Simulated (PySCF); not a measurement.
## Frequency calculation, with input and output: SiH

SiH, multiplicity 2, computed with UKS-based PBE, Si def2-TZVP, H def2-TZVP; non-relativistic Hamiltonian; density fitting (PySCF 2.14.0).

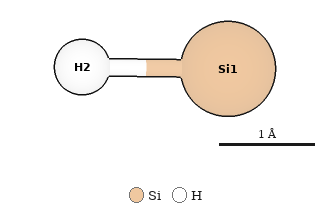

*The input geometry (ball-and-stick view, seen at a tilt; atoms are numbered from 1 in the order of the input).*

Bond lengths as drawn: H–Si 1.55 Å.

The input:
```python
from pyscf import gto, scf, dft
mol = gto.M(atom='''
Si     0.000000     0.000000    -0.053733
H      0.000000    -0.000000     1.491614''',
    basis={'Si': 'def2-TZVP', 'H': 'def2-TZVP'},
    charge=0, spin=1)
mf = dft.UKS(mol, xc='PBE')
mf.grids.atom_grid = (75, 302)
aux = {'Si': 'def2-universal-JKFIT', 'H': 'def2-universal-JKFIT'}
mf = mf.density_fit(auxbasis=aux)
mf.conv_tol = 1e-09
mf.diis_space = 10
mf.max_cycle = 60
mf.verbose = 4
mf.kernel()
```

The script is an equivalent of the set-up of the self-consistent field. The run itself was carried out by a driver, which started from the orbitals of the step before it where there was one and computed the further properties.

Command:
```bash
OMP_NUM_THREADS=2 python axn.py task.json out
```

Log:
```
init E= -289.836995836168
  alpha nocc = 8  HOMO = -0.165196880630569  LUMO = -0.10410057799778
  beta  nocc = 7  HOMO = -0.237418393867564  LUMO = -0.141181264207775
  HOMO = -0.165196880631  LUMO = -0.141181264208  gap/eV = 0.65350
cycle= 1 E= -289.836995836165  delta_E= 3.18e-12  |g|= 4.8e-06  |ddm|= 1.67e-05
  alpha nocc = 8  HOMO = -0.165195658074952  LUMO = -0.104099345820309
  beta  nocc = 7  HOMO = -0.237417837493416  LUMO = -0.141179990912669
  HOMO = -0.165195658075  LUMO = -0.141179990913  gap/eV = 0.65350
Extra cycle  E= -289.836995836161  delta_E= 4.09e-12  |g|= 5.25e-06  |ddm|= 1.76e-05
converged SCF energy = -289.836995836161  <S^2> = 0.75535909  2S+1 = 2.0053519
```

Results in brief:

- outcome: converged
- total energy: −289.836996 hartree
- ⟨S²⟩: 0.755
- zero-point energy: 0.004447 hartree
- dipole moment: 0.08 D
- wavenumbers, lowest and highest: 1952 cm⁻¹
- hardware: 2 threads of Arm Neoverse V1, 24 GiB of memory available, shared host
- wall time: 3.6 s (CPU time 6 s)
- peak memory: 0.42 GiB

Remarks:

Checks after the run noted: the SCF density has lower symmetry than the nuclear frame.
